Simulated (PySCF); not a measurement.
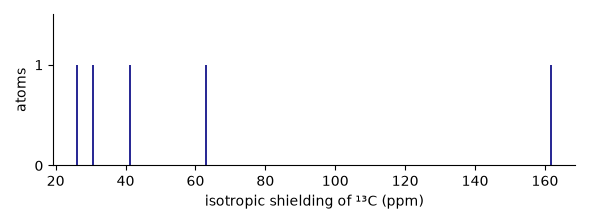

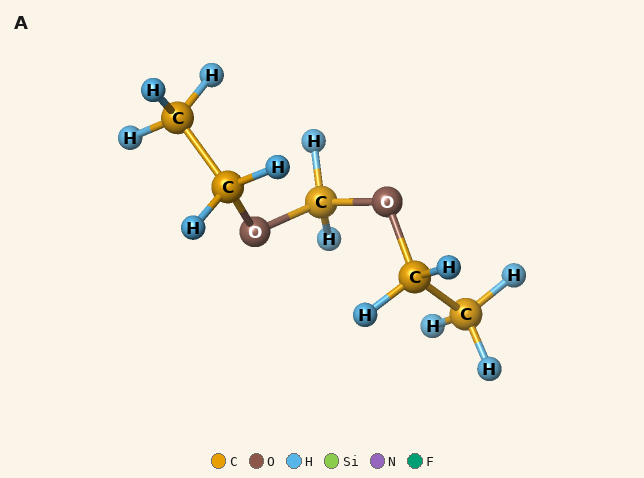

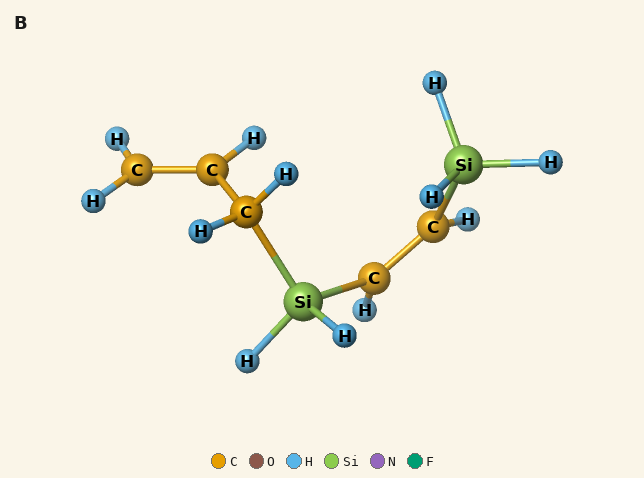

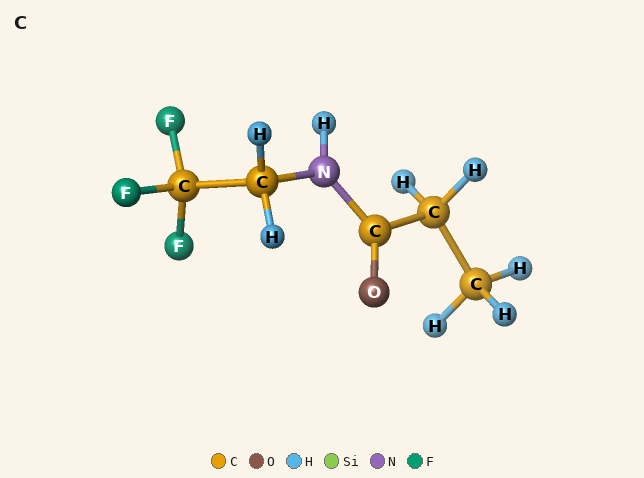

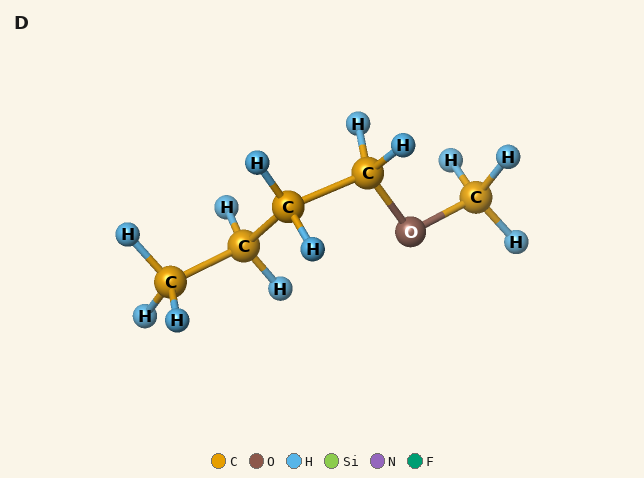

The sticks are computed shieldings of one of the molecules, for one fixed geometry (PBE0-D3(BJ)/def2-SVP) with near-equal lines merged to their mean. Low shielding means a high chemical shift. Method: GIAO PBE0/pcSseg-1 NMR shielding, non-relativistic, gas phase (PySCF 2.14.0).

Which molecule gives this pattern?

B, `C=CC[SiH2]/C=C\[SiH3]`. Its 5 C atoms give lines at 26.1, 30.8, 41.2, 63.1, 161.9 ppm.

Timing: 4 timed runs behind this (PBE0/pcSseg-1 NMR shielding; inputs of 18 to 19 atoms) needed 18 to 38 s of wall time each, on one thread (processor not recorded).
